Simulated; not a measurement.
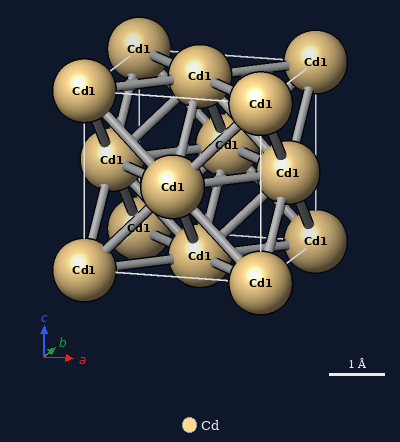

The input geometry (ball-and-stick view of the cell 4 times as large as that of the calculation, set on its symmetry axes, seen slightly off an axis; atoms are numbered from 1 in the order of the input). An atom can appear more than once, as a periodic image. Near neighbours in the periodic cell (some may lie outside the picture): Cd has 12 Cd at 2.38 Å.

**Single-point calculation, with input and output: Cd**

The run: single-point calculation of Cd (Fm-3m, 1 atom in the cell). Method and program: DFT, PBE, PAW with the program's default frozen-core files, scalar-relativistic, no spin polarisation.

Its volume is 0.42 times that of the source entry. It belongs to a series of runs on one base structure; here: volume scaled by 0.418, to set the pressure. Figures and captions count atoms from 1; the log counts them from 0 in places.

The input:
```yaml
crystal:
  lattice:
    - [0.0, 1.6836991429, 1.6836991429]
    - [1.6836991429, 0.0, 1.6836991429]
    - [1.6836991429, 1.6836991429, 0.0]
  atoms:
    - { symbol: Cd, position: [0.0, 0.0, 0.0] }
kpoints:
  mp_grid: { grid: [19, 19, 19] }
scf:
  occupations: { method: fermi_dirac, width: 0.1 }
hamiltonian:
  xc: pbe
  pseudopotentials: { kind: paw }
output:
  forces: true
  stress: true
  eigenvalues: true
```

Launched with:
```bash
dft run input.yaml --threads 1 --pin off --max-ram 3584MiB --backend cpu --events-out ev --progress --plain --runs-dir out
```

Output:
```
Engine: dft, aarch64-unknown-linux-gnu
Pseudopotentials: kind: paw
Pseudopotential: Cd, paw, valence charge 20, recommended cutoff 420 eV (normal), Cd.paw
Functional definition: PBE
  parameter kappa = 0.804
  parameter beta = 0.06672455060314922
  exchange = pbe_x(kappa = kappa, mu = beta*pi^2/3)
  correlation = pbe_c(beta = beta)
Crystal: 1 atoms, lattice volume = 9.546 Å³
Basis set: ecut = 420 eV, 169 PW (Γ), exchange–correlation on 32×32×32 points (8 copies of the dense FFT grid, shifted against one another)
Bands: 14, of which v1, the nominal top of the filled ones, is band 10 counted from 1 (9 counted from 0)
Symmetry: 48 space group operations
Space group: Fm-3m (ITA 225), of the structure as read, at distance tolerance 2.1e-5 Å
k-points: 220 of 6859
Non-local potential: Cd, projectors of the file, l = 0: 3, l = 1: 2, l = 2: 2, l = 3: 1
PAW form: soft (Blöchl's): semilocal exchange-correlation on the pseudo side does not see the compensation charge
PAW one-centre angular grid: Cd, 590 points (default); XC on 64 Gauss nodes
Initial density: superposition of atomic densities (neutral atoms: chi_scale 0, normalization atom), corrected by the library's trained network
Initial wavefunctions: pseudopotential atomic-orbital guess
Functional: x = pbe(κ = 0.804, μ = 0.2195149727645171), c = pbe(β = 0.06672455060314922)
SCF iter   1: F=—  HF=-8247.409160 eV  |F-HF|=—  |Δ(HF+E_count)|=         —  Δρ=1.32e-2  dr2=1.02e-2  ethr=1.77e-3  ⟨swp⟩=5.0  Hψ=15246  notcnv=0
preconditioner: auto → none  [metal: Δε(μ)=0.203 eV  Ē_g=25.128 eV  σ=0.100 eV  W_gap=0.45  n_scr=0 (ndim 8)  ℏωp=41.6 eV  f_vac=0.000  D(μ)=0.24/eV (n_scr^D=0)]
SCF iter   2: F=—  HF=-8247.407507 eV  |F-HF|=—  |Δ(HF+E_count)|=   1.65e-3  Δρ=3.61e-3  dr2=6.06e-4  ethr=5.10e-5  ⟨swp⟩=2.4  Hψ=6844  notcnv=0
SCF iter   3: F=—  HF=-8247.407999 eV  |F-HF|=—  |Δ(HF+E_count)|=   4.92e-4  Δρ=1.31e-3  dr2=5.24e-5  ethr=3.03e-6  ⟨swp⟩=2.2  Hψ=4601  notcnv=0
SCF iter   4: F=—  HF=-8247.408399 eV  |F-HF|=—  |Δ(HF+E_count)|=   4.00e-4  Δρ=2.78e-4  dr2=4.18e-6  ethr=2.62e-7  ⟨swp⟩=2.5  Hψ=5028  notcnv=0
iter 5 did not close the SCF: its close was put off for the readings that it lacked (scf_convergence_deferred on its scf_iter line)
SCF iter   5: F=-8247.408406 eV  HF=-8247.408406 eV  |F-HF|=3.00e-8  |Δ(HF+E_count)|=   6.88e-6  Δρ=1.91e-5  dr2=2.29e-8  ethr=2.09e-8  ⟨swp⟩=2.5  Hψ=5063  notcnv=0
SCF iter   6: F=-8247.408406 eV  HF=-8247.408406 eV  |F-HF|=1.64e-11  |Δ(HF+E_count)|=   3.82e-8  Δρ=6.61e-7  dr2=2.33e-11  ethr=1.15e-10  ⟨swp⟩=1.7  Hψ=10021  notcnv=0
SCF 1 converged in 6 iterations: F = -8247.408406 eV  dr2 = 2.33e-11
  greatest PAW one-centre occupation: 1.000 electrons in one spin orbital (limit 2), on the Cd atom at site 0 (counted from 0), in its partial waves of l = 0
SCF converged after 6 iterations
Free energy (F): -8247.408406 eV
Harris-Foulkes:  -8247.408406 eV  (|F-HF|=1.64e-11)
Internal energy: -8247.400605 eV  (E = F + TS)
E sigma→0 (E₀):  -8247.404506 eV
Entropy (-TS):   -0.007801 eV (-7.801 meV/atom)
Fermi energy:    41.035350 eV
--- Per-component energies (eV) ---
  E_band       = 15.614526
  E_kinetic    = 528.428428
  E_local      = -1464.789039  (includes V_loc(G=0)·N_el)
  E_nonlocal   = 33.537158
  E_hartree    = 844.595233
  E_xc         = -186.346022
  E_vxc        = -234.882031  (∫ρ·V_xc dr)
  E_paw        = -4081.675222  (= ΣΔE_a)
  E_vpaw       = -535.870690  (= ΣTr[D̂ρ^β])
  E_aug_tail   = 0.000016  (compensation charges beyond the density's cutoff)
  E_ewald      = -3921.151158
  E_smearing   = -0.007801  (= −TS)
  E_closure    = 0.000000  (closes the sum)
  Σ components = -8247.408406   (vs F -8247.408406, Δ=0.00e0)
--- Forces (eV/Å), atoms counted from 1 ---
  atom   1  Cd    -0.00000000     0.00000000    -0.00000000
  max |Σ_I F_I| component: 1.44e-31 eV/Å
--- Stress (GPa, compression-positive) ---
      423.176603      -0.000000      -0.000000
        0.000000     423.176603       0.000000
        0.000000      -0.000000     423.176603
  P = ⅓ Tr σ = 423.1766 GPa (4231.766 kbar)
--- Band table (eV; the first three rows and the last of 220) ---
  k-point 0: bands = ["-67.6406", "-28.2487", "-28.2487", "-28.2487", "21.3458", "24.8438", "24.8438", "24.8438", "27.1516", "27.1516", "50.8691", "57.6644", "57.6644", "57.6644"]
  k-point 1: bands = ["-67.6363", "-28.2756", "-28.2523", "-28.2523", "21.4859", "24.7971", "24.8954", "24.8954", "27.1266", "27.1266", "51.0454", "56.9350", "57.8534", "57.8534"]
  k-point 2: bands = ["-67.6236", "-28.3530", "-28.2629", "-28.2629", "21.8763", "24.6953", "25.0323", "25.0323", "27.0722", "27.0722", "51.5151", "55.3205", "58.4057", "58.4057"]
  k-point 219: bands = ["-67.4247", "-28.9014", "-28.8644", "-28.6050", "22.9612", "24.0679", "24.5996", "27.1054", "29.3564", "42.3446", "42.6009", "45.6008", "46.4151", "61.9302"]
```

Key numbers:

```tsv
quantity	value
outcome	converged
space group (tolerance 0.01 Å)	Fm-3m (225)
electrons treated	20
free energy	−8247.4084 eV
Fermi energy	41.035 eV
pressure	423.18 GPa
largest force (length of the vector)	under 0.001 eV/Å
hardware	1 thread of Arm Neoverse V2, 112 GiB of memory available, shared host
wall time	1.6 s
peak memory	0.26 GiB
```

Notes:

The cell is under a pressure of 423 GPa at this level, so it is not at its equilibrium volume.
